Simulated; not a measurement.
**Single-point calculation, with input and output: Al4Sb3P**

Al4Sb3P (Pmm2, 8 atoms in the cell), computed with DFT, r2SCAN, plane waves, PAW.

The structure was built on a prototype by a generator; it need not be a known phase. The run did not end well. The geometry comes from this level: r2SCAN. Figures and captions count atoms from 1; the log counts them from 0 in places.

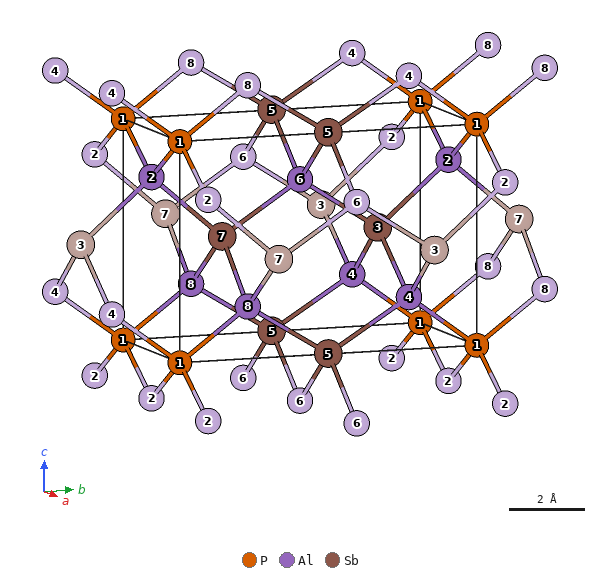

Fig. 1: The structure (ball-and-stick view of the cell of the calculation, seen slightly off an axis; neighbours outside the cell are drawn fainter; atoms are numbered from 1 in the order of the input). An atom can appear more than once, as a periodic image.

Input file:
```yaml
crystal:
  lattice:
    - [4.241054878, 0.0, 0.0]
    - [0.0, 8.4977506998, 0.0]
    - [0.0, 0.0, 5.9828081499]
  atoms:
    - { symbol: P, position: [0.0, 0.0, -0.0004528675] }
    - { symbol: Al, position: [0.5, 0.0, 0.787658375] }
    - { symbol: Sb, position: [0.5, 0.7619661236, 0.5005020616] }
    - { symbol: Al, position: [0.0, 0.7713248687, 0.2359946069] }
    - { symbol: Sb, position: [0.0, 0.5, 0.0020304708] }
    - { symbol: Al, position: [0.5, 0.5, 0.7377706846] }
    - { symbol: Sb, position: [0.5, 0.2380338764, 0.5005020616] }
    - { symbol: Al, position: [0.0, 0.2286751313, 0.2359946069] }
kpoints:
  mp_grid: { grid: [6, 4, 4] }
hamiltonian:
  xc: r2scan
scf:
  occupations: { method: fixed }
dielectric: {}
```

Machine: 4 threads of Arm Neoverse V2, 24 GiB of memory available, shared host.

Launch command:
```bash
dft run input.yaml --threads 4 --pin off --max-ram 6451MiB --backend cpu --events-out ev --progress --plain --runs-dir out
```

What the program printed:
```
Engine: dft, aarch64-unknown-linux-gnu
Pseudopotentials: kind: paw
Pseudopotential: P, paw, valence charge 5, recommended cutoff 500 eV (meta_gga), P.paw
Pseudopotential: Al, paw, valence charge 3, recommended cutoff 500 eV (meta_gga), Al.paw
Pseudopotential: Sb, paw, valence charge 15, recommended cutoff 500 eV (meta_gga), Sb.paw
Functional definition: r2SCAN
  parameter k0 = 0.174
  parameter k1 = 0.065
  parameter a1 = 4.9479
  exchange = r2scan_x(k0 = k0, k1 = k1, a1 = a1)
  correlation = r2scan_c
Crystal: 8 atoms, lattice volume = 215.617 Å³
Basis set: ecut = 500 eV, 5461 PW (Γ), exchange–correlation on 128×256×180 points (64 copies of the dense FFT grid, shifted against one another)
Bands: 39, of which v1, the nominal top of the filled ones, is band 31 counted from 1 (30 counted from 0)
Symmetry: 4 space group operations
k-points: 52 of 96 (irreducible under 1 space group operation, time reversal used)
Non-local potential: P, projectors of the file, l = 0: 2, l = 1: 2, l = 2: 2
Non-local potential: Al, projectors of the file, l = 0: 2, l = 1: 2, l = 2: 1
Non-local potential: Sb, projectors of the file, l = 0: 2, l = 1: 2, l = 2: 2, l = 3: 2
PAW form: soft (Blöchl's): semilocal exchange-correlation on the pseudo side does not see the compensation charge
PAW frozen core: P, regenerated for the run's functional (the file was generated under x = pbe(κ = 0.804, μ = 0.2195149727645171), c = pbe(β = 0.06672455060314922))
PAW frozen core: Al, regenerated for the run's functional (the file was generated under x = pbe(κ = 0.804, μ = 0.2195149727645171), c = pbe(β = 0.06672455060314922))
PAW frozen core: Sb, regenerated for the run's functional (the file was generated under x = pbe(κ = 0.804, μ = 0.2195149727645171), c = pbe(β = 0.06672455060314922))
PAW one-centre angular grid: P, 302 points (default); XC on 160 Gauss nodes
PAW one-centre angular grid: Al, 302 points (default); XC on 160 Gauss nodes
PAW one-centre angular grid: Sb, 590 points (default); XC on 160 Gauss nodes
Initial density: superposition of atomic densities (neutral atoms: chi_scale 0, normalization atom), corrected by the library's trained network
Initial wavefunctions: pseudopotential atomic-orbital guess
Functional: x = r2scan, c = r2scan; τ floored in thin density (d = 2e-4 eV/Å³)
SCF iter   1: F=—  HF=-22420.870859 eV  |F-HF|=—  |Δ(HF+E_count)|=         —  Δρ=3.50e-3  dr2=3.35e-2  dr2_τ=2.91e-2  ethr=1.77e-3  ⟨swp⟩=6.1  Hψ=7781  notcnv=0  defer=283
preconditioner: auto → Resta (q_TF=auto, 2.217 Å⁻¹)  ε∞=4.2  [insulator: Δε(μ)=0.960 eV  Ē_g=8.058 eV  n_scr=38 (ndim 8)  ℏωp=14.3 eV  f_vac=0.004  ε∞_Penn≈4.2]
SCF iter   2: F=—  HF=-22420.946750 eV  |F-HF|=—  |Δ(HF+E_count)|=   7.59e-2  Δρ=2.00e-3  dr2=1.07e-2  dr2_τ=1.03e-4  ethr=5.41e-5  ⟨swp⟩=3.4  Hψ=4262  notcnv=0  defer=311
SCF iter   3: F=—  HF=-22420.945742 eV  |F-HF|=—  |Δ(HF+E_count)|=   1.01e-3  Δρ=5.77e-4  dr2=6.75e-4  dr2_τ=3.18e-5  ethr=1.73e-5  ⟨swp⟩=2.3  Hψ=2608  notcnv=0  defer=312
SCF iter   4: F=—  HF=-22420.945695 eV  |F-HF|=—  |Δ(HF+E_count)|=   4.67e-5  Δρ=1.44e-4  dr2=5.67e-5  dr2_τ=1.10e-6  ethr=1.09e-6  ⟨swp⟩=2.9  Hψ=3868  notcnv=0  defer=312
SCF iter   5: F=—  HF=-22420.945710 eV  |F-HF|=—  |Δ(HF+E_count)|=   1.56e-5  Δρ=3.44e-5  dr2=4.70e-6  dr2_τ=1.34e-7  ethr=9.14e-8  ⟨swp⟩=2.0  Hψ=2701  notcnv=0  defer=305
SCF iter   6: F=—  HF=-22420.945744 eV  |F-HF|=—  |Δ(HF+E_count)|=   3.32e-5  Δρ=1.08e-5  dr2=2.64e-7  dr2_τ=1.46e-8  ethr=7.58e-9  ⟨swp⟩=2.0  Hψ=2736  notcnv=0  defer=300
SCF iter   7: F=—  HF=-22420.945744 eV  |F-HF|=—  |Δ(HF+E_count)|=   1.30e-7  Δρ=2.45e-6  dr2=1.60e-8  dr2_τ=5.29e-10  ethr=4.27e-10  ⟨swp⟩=2.0  Hψ=3479  notcnv=0  defer=300
SCF iter   8: F=—  HF=-22420.945744 eV  |F-HF|=—  |Δ(HF+E_count)|=   4.72e-9  Δρ=5.51e-7  dr2=9.24e-10  dr2_τ=3.34e-11  ethr=2.58e-11  ⟨swp⟩=2.1  Hψ=3490  notcnv=0  defer=300
SCF iter   9: F=—  HF=-22420.945744 eV  |F-HF|=—  |Δ(HF+E_count)|=  1.24e-10  Δρ=1.49e-7  dr2=1.17e-10  dr2_τ=2.09e-12  ethr=1.00e-12  ⟨swp⟩=14.9  Hψ=11189  notcnv=0
SCF iter  10: F=-22420.945744 eV  HF=-22420.945744 eV  |F-HF|=1.09e-11  |Δ(HF+E_count)|=    0.00e0  Δρ=3.80e-8  dr2=5.29e-12  dr2_τ=1.68e-13  ethr=1.00e-12  ⟨swp⟩=2.6  Hψ=3896  notcnv=0
SCF 1 converged in 10 iterations: F = -22420.945744 eV  dr2 = 5.29e-12
  greatest PAW one-centre occupation: 0.993 electrons in one spin orbital (limit 2), on the Sb atom at site 2 (counted from 0), in its partial waves of l = 2
DFPT response loops at Γ: preconditioner auto → Resta (q_TF=auto, 2.217 Å⁻¹)  ε∞=7.9 (no band partly filled); β = 1.00, the filter's whole step (`scf.mixing.beta` (0.50) is not read by the response loops at its default; to damp them type it under 1.00, their step now; it binds the ground state too); Broyden in place of MSR1
── the response to a field inside a basis, on 12×6×8 k-points: an SCF that follows is theirs, and a resumed run solves both again ──
Bands: 32, of which v1, the nominal top of the filled ones, is band 31 counted from 1 (30 counted from 0)
k-points: 72 of 576 (time reversal used)
Initial density: handed on by an earlier stage of this run
Initial wavefunctions: pseudopotential atomic-orbital guess (no wavefunctions were taken with the density)
Eigensolver: Dense (72 Hₖ)
SCF iter   1: F=—  HF=-22420.714792 eV  |F-HF|=—  |Δ(HF+E_count)|=         —  Δρ=3.67e-4  dr2=2.10e-4  dr2_τ=9.99e-6  ethr=1.00e-1
preconditioner: auto → Resta (q_TF=auto, 2.217 Å⁻¹)  ε∞=5.5  [insulator: Δε(μ)=1.237 eV  Ē_g=6.762 eV  n_scr=38 (ndim 8)  ℏωp=14.3 eV  f_vac=0.001  ε∞_Penn≈5.5]
SCF iter   2: F=—  HF=-22420.714904 eV  |F-HF|=—  |Δ(HF+E_count)|=   1.12e-4  Δρ=2.10e-4  dr2=7.50e-5  dr2_τ=1.22e-6  ethr=3.39e-7
SCF iter   3: F=—  HF=-22420.714949 eV  |F-HF|=—  |Δ(HF+E_count)|=   4.55e-5  Δρ=2.66e-5  dr2=1.78e-6  dr2_τ=2.41e-8  ethr=1.21e-7
SCF iter   4: F=—  HF=-22420.714950 eV  |F-HF|=—  |Δ(HF+E_count)|=   6.39e-7  Δρ=6.67e-6  dr2=1.40e-7  dr2_τ=2.77e-9  ethr=2.87e-9
SCF iter   5: F=-22420.714950 eV  HF=-22420.714950 eV  |F-HF|=1.31e-9  |Δ(HF+E_count)|=   2.65e-8  Δρ=1.61e-6  dr2=1.00e-8  dr2_τ=1.54e-10  ethr=2.26e-10
SCF 1 converged in 5 iterations: F = -22420.714950 eV  dr2 = 1.00e-8
  greatest PAW one-centre occupation: 0.993 electrons in one spin orbital (limit 2), on the Sb atom at site 6 (counted from 0), in its partial waves of l = 2
DFPT response loops at Γ: preconditioner auto → Resta (q_TF=auto, 2.217 Å⁻¹)  ε∞=7.0 (no band partly filled); β = 1.00, the filter's whole step (`scf.mixing.beta` (0.50) is not read by the response loops at its default; to damp them type it under 1.00, their step now; it binds the ground state too); Broyden in place of MSR1
Step cancelled. What follows is not a result of the run: it is the report of the run's own solve, on kpoints, which converged after 10 SCF iterations.
Free energy (F): -22420.945744 eV
Harris-Foulkes:  -22420.945744 eV  (|F-HF|=1.09e-11)
Internal energy: -22420.945744 eV  (E = F + TS)
E sigma→0 (E₀):  -22420.945744 eV
Fermi energy:    6.063398 eV
--- Per-component energies (eV) ---
  E_band       = -646.084637
  E_kinetic    = 780.605061
  E_local      = -6145.978838  (includes V_loc(G=0)·N_el)
  E_nonlocal   = 1165.850703
  E_hartree    = 2786.493093
  E_xc         = -585.309192
  E_vxc        = -494.144589  (∫ρ·V_xc dr)
  E_paw        = -16280.273616  (= ΣΔE_a)
  E_vpaw       = -1553.486303  (= ΣTr[D̂ρ^β])
  E_aug_tail   = -0.000004  (compensation charges beyond the density's cutoff)
  E_vtau       = 28.083130  (kinetic-family band-sum trace: ∫τ·v_τ [+ j·A + Jᵃ·Aᵃ] dr)
  E_ewald      = -4143.519786
  E_core_change = 1.186837  (= ΣΔE_core)
  E_smearing   = -0.000000  (= −TS)
  E_closure    = -0.000000  (closes the sum)
  Σ components = -22420.945744   (vs F -22420.945744, Δ=0.00e0)
--- Band table (eV; the first three rows and the last of 52) ---
  k-point 0: bands = ["-22.8579", "-22.8562", "-22.8559", "-22.8533", "-22.8520", "-22.8512", "-22.8477", "-22.8451", "-22.8451", "-22.8315", "-22.8292", "-22.8254", "-22.8243", "-22.8215", "-22.8193", "-5.7605", "-4.3965", "-3.8322", "-3.2151", "0.1690", "1.0960", "1.2816", "2.8599", "2.8795", "3.1004", "3.4852", "4.5691", "5.1836", "5.7041", "5.8093", "6.0138", "7.0196", "7.5878", "8.2668", "8.9423", "9.2150", "9.4863", "9.5359", "9.5658"]
  k-point 1: bands = ["-22.8580", "-22.8558", "-22.8556", "-22.8528", "-22.8521", "-22.8513", "-22.8484", "-22.8457", "-22.8450", "-22.8314", "-22.8292", "-22.8251", "-22.8244", "-22.8214", "-22.8195", "-5.6081", "-4.3938", "-3.7725", "-3.6292", "0.4736", "0.6570", "0.9667", "3.2236", "3.4987", "3.8221", "4.0178", "4.4709", "4.6160", "5.2343", "5.3235", "5.5454", "7.2976", "7.9231", "8.5689", "8.9187", "8.9655", "9.4593", "10.1442", "10.2609"]
  k-point 2: bands = ["-22.8580", "-22.8557", "-22.8548", "-22.8522", "-22.8522", "-22.8514", "-22.8493", "-22.8464", "-22.8450", "-22.8313", "-22.8291", "-22.8248", "-22.8244", "-22.8213", "-22.8197", "-5.3848", "-4.4833", "-3.9551", "-3.7079", "0.0594", "0.2885", "2.4987", "2.6233", "3.3784", "3.8556", "4.6945", "4.7111", "4.8889", "5.0223", "5.0719", "5.2881", "7.3218", "7.9828", "8.0626", "8.1819", "9.1127", "9.5437", "9.9104", "10.1709"]
  k-point 51: bands = ["-22.8565", "-22.8555", "-22.8545", "-22.8544", "-22.8524", "-22.8491", "-22.8484", "-22.8451", "-22.8412", "-22.8280", "-22.8274", "-22.8264", "-22.8225", "-22.8217", "-22.8204", "-4.8350", "-3.4712", "-3.3187", "-3.3039", "0.0364", "0.4155", "0.6154", "0.6188", "2.5422", "3.0193", "3.1637", "3.3645", "3.9189", "4.0494", "4.2559", "4.4471", "9.0898", "9.1446", "9.1924", "9.3195", "9.4404", "9.7396", "9.9151", "10.2881"]
End of that report.
Error: SIGTERM received: cancelled by the caller after 216 completed visits to k-points in the stopped stage of the field's basis
```

Outcome:

```csv
quantity,value
outcome,stopped at the time limit
space group (tolerance 0.01 Å),Pmm2 (25)
wall time,4.5 min (CPU time 18 min)
peak memory,3.7 GiB
```

Diagnosis:

The run was cut off by its time limit, so the output is incomplete.
